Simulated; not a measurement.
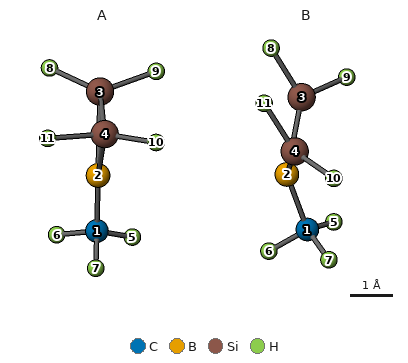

Two geometries of CH$_{7}$BSi$_{2}$ (coarse preliminary run), drawn at one scale. One is the start of a relaxation, the other its converged end. A ball-and-stick model, seen from a free direction.

Method: RKS PBE-D4/def2-SVP. Settings: force threshold 0.03 eV/Å; at most 200 steps.

**Which geometry has the lower energy?**

Structure B is the relaxed one. The start comes from a force field. Over 18 accepted moves (19 points after the start) the energy falls by 133.2 kJ/mol. The largest force component goes from 4 to 0.0076 eV/Å. The line search rejected the trial step at point 13 of the run, counted from 0. The forces were under the threshold at step 15 (counted from 0), but the run went on from there. The atom that moves furthest after the best rigid fit is H10 (1.14 Å). By element the largest moves are H 1.14 Å, Si 0.53 Å, B 0.36 Å, C 0.16 Å. Some distances before and after: Si3–Si4 2.064 → 2.593 Å, Si4–H10 1.393 → 1.509 Å, B2–Si4 2.029 → 1.920 Å, Si3–H8 1.406 → 1.501 Å. Bond angles that change, for instance: Si3–B2–Si4 61.6° → 85.0°, C1–B2–Si3 149.0° → 130.2°, B2–Si4–H11 106.9° → 125.1°.

Time and hardware: the run behind this (11 atoms in its input) needed 33 s (wall time) on 4 threads (processor not recorded). The program was a development build.
